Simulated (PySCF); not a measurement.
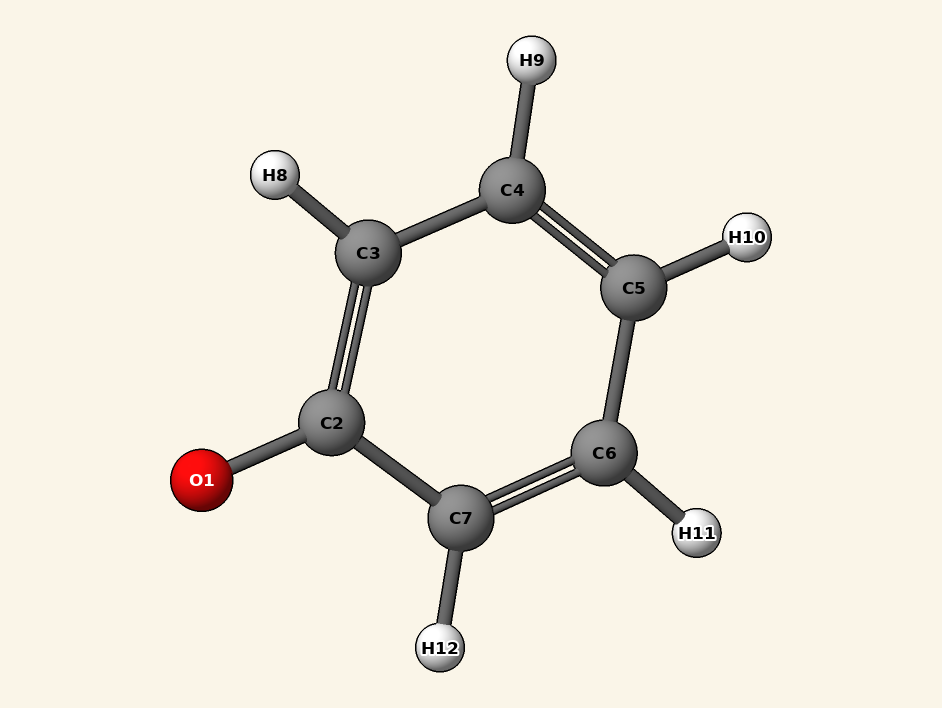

The questions are on Hirshfeld charges. The species has charge −1 and is a spin singlet. The geometry was computed by an optimisation with PBE0-D3(BJ)/def2-SVP. No frequency run is at hand to confirm it as a minimum. Level of theory: PBE0/pcSseg-1, gas phase (PySCF 2.14.0).

> Which atom carries the highest charge (most positive or least negative)?

C2 (0.04 e).

> And the lowest?

O1 (−0.44 e).

List the Hirshfeld charges.

| atom | value (e) |
| --- | --- |
| O1 | −0.44 |
| C2 | 0.04 |
| C3 | −0.13 |
| C4 | −0.10 |
| C5 | −0.15 |
| C6 | −0.10 |
| C7 | −0.13 |
| H8 | 0.00 |
| H9 | 0.01 |
| H10 | 0.00 |
| H11 | 0.01 |
| H12 | 0.00 |

The PBE0/pcSseg-1 NMR shielding run behind this (12 atoms in its input) took 13 s of wall time on one thread (processor not recorded).
